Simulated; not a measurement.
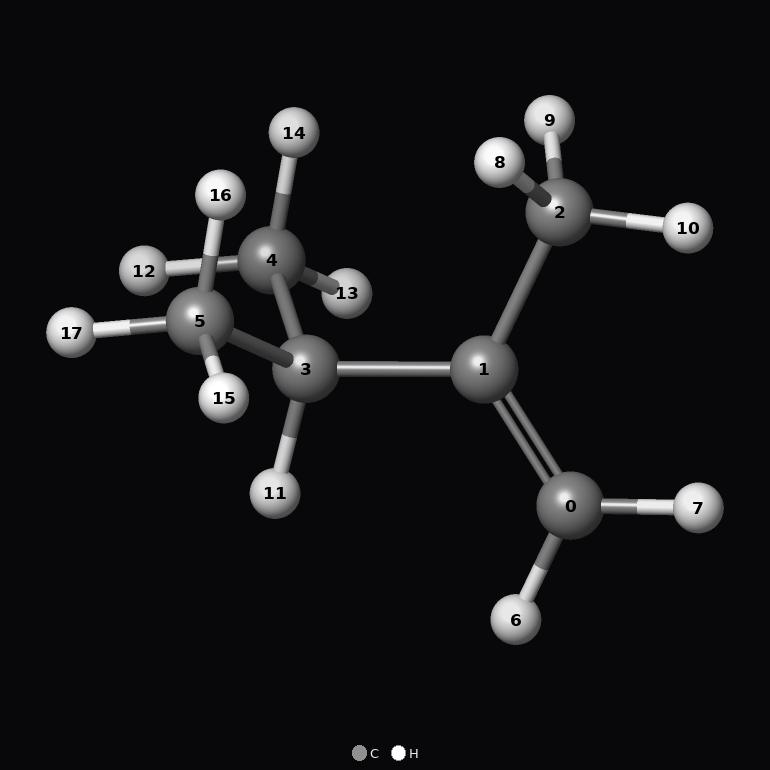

Starting geometry of the run. Atoms are numbered from 0, in the order of the input.

Input:

```yaml
crystal:
  periodic: [false, false, false]
  atoms:
    - {symbol: C, position_ang: [-0.859808, -1.751698, 0.922814]}
    - {symbol: C, position_ang: [-0.090338, -0.733682, 0.549902]}
    - {symbol: C, position_ang: [1.254033, -0.505594, 1.168507]}
    - {symbol: C, position_ang: [-0.548741, 0.232629, -0.515990]}
    - {symbol: C, position_ang: [0.368594, 0.213425, -1.736071]}
    - {symbol: C, position_ang: [-0.693016, 1.652434, 0.026254]}
    - {symbol: H, position_ang: [-1.833909, -1.916970, 0.474394]}
    - {symbol: H, position_ang: [-0.543188, -2.453546, 1.687116]}
    - {symbol: H, position_ang: [1.310247, 0.475027, 1.650730]}
    - {symbol: H, position_ang: [2.049098, -0.533365, 0.417313]}
    - {symbol: H, position_ang: [1.472938, -1.264621, 1.920283]}
    - {symbol: H, position_ang: [-1.540228, -0.103813, -0.838572]}
    - {symbol: H, position_ang: [-0.036846, 0.848446, -2.527859]}
    - {symbol: H, position_ang: [0.478187, -0.798022, -2.133677]}
    - {symbol: H, position_ang: [1.364844, 0.592010, -1.492498]}
    - {symbol: H, position_ang: [-1.348830, 1.678376, 0.899396]}
    - {symbol: H, position_ang: [0.275028, 2.069406, 0.316562]}
    - {symbol: H, position_ang: [-1.115867, 2.310759, -0.736902]}
basis:
  gaussian: {orbitals: def2-SVP}
hamiltonian: {xc: {name: revPBE}, dispersion: d4}
md: {timestep: 2 fs, n_steps: 30, ensemble: nve, temperature: 1500, initial_velocities: maxwell_boltzmann, seed: 481}
```

Command:

```sh
dft run in.yaml --threads 2 --pin off --events-out ev --progress --plain --max-ram 32768MiB --backend cpu
```

Result (its end):

```
mean field -6409.09341906 eV, -235.5298389108 hartree, gradient 1.5e-5 eV, S^2 0.000000; 1 other end points of the search recorded, 0 dependent functions left out
the calculation of the forces begins
reference -6409.09346615 eV, -235.5298406413 hartree; 24, 24 occupied and 120, 120 virtual orbitals, 1644 factors
md step    30: t =    60.00 fs  T =   699.2 K  F+E_penalty+E_count = -6410.29288911 eV  E_kin = 1.446100 eV  conserved = -6408.84678890 eV  (50 SCF iters, 9 dispersion substeps)
Total energy: -6410.29293619 eV, -235.5739203525 hartree
Atom 0 at    -0.814288    -1.853701     0.939083 Å, force    -0.474228    -0.293599    -0.214850 eV/Å
Atom 1 at    -0.095850    -0.774884     0.516309 Å, force     0.112247     1.236343     1.719205 eV/Å
Atom 2 at     1.330919    -0.526831     1.270392 Å, force     0.522346    -2.238873    -1.968930 eV/Å
Atom 3 at    -0.620450     0.256701    -0.543051 Å, force    -1.603444     0.610036    -0.503171 eV/Å
Atom 4 at     0.319795     0.201361    -1.756523 Å, force     2.873892    -0.223464    -0.045317 eV/Å
Atom 5 at    -0.748282     1.810161    -0.019220 Å, force     2.253017    -0.552778     0.267472 eV/Å
Atom 6 at    -1.656059    -2.376374     0.383969 Å, force     0.400961     1.052109     0.409359 eV/Å
Atom 7 at    -0.602378    -2.301013     1.936717 Å, force     0.430203    -0.284313    -0.568704 eV/Å
Atom 8 at     1.565111     0.353632     1.922454 Å, force    -0.700044    -0.140543    -0.215428 eV/Å
Atom 9 at     2.100693    -0.396426     0.302195 Å, force    -1.381165    -0.615937     2.429483 eV/Å
Atom 10 at     1.561883    -1.580917     1.907547 Å, force    -0.280639     2.705350    -1.680295 eV/Å
Atom 11 at    -1.742603    -0.008654    -0.918819 Å, force     2.280980     0.011693     0.790471 eV/Å
Atom 12 at     0.077760     0.926330    -2.556773 Å, force    -0.125452    -0.056674    -0.058525 eV/Å
Atom 13 at     0.389701    -0.836724    -2.170663 Å, force    -0.481189     0.300046    -0.066730 eV/Å
Atom 14 at     1.526415     0.361308    -1.526303 Å, force    -2.737027     0.110208    -0.069309 eV/Å
Atom 15 at    -1.531983     2.146335     0.690561 Å, force    -0.348410    -0.767882    -0.133912 eV/Å
Atom 16 at     0.215491     1.918509     0.571242 Å, force    -0.543757     0.309500    -0.278038 eV/Å
Atom 17 at    -0.670966     2.634608    -0.805440 Å, force    -0.198291    -1.161222     0.187218 eV/Å
Dipole moment:     0.026687     0.076390    -0.016358 e Å
```

Self-consistency was reached.

The run behind this (18 atoms in its input) needed 2 min of wall time on 2 threads of AMD EPYC 7R13. The host was shared with other jobs. The program was a development build.
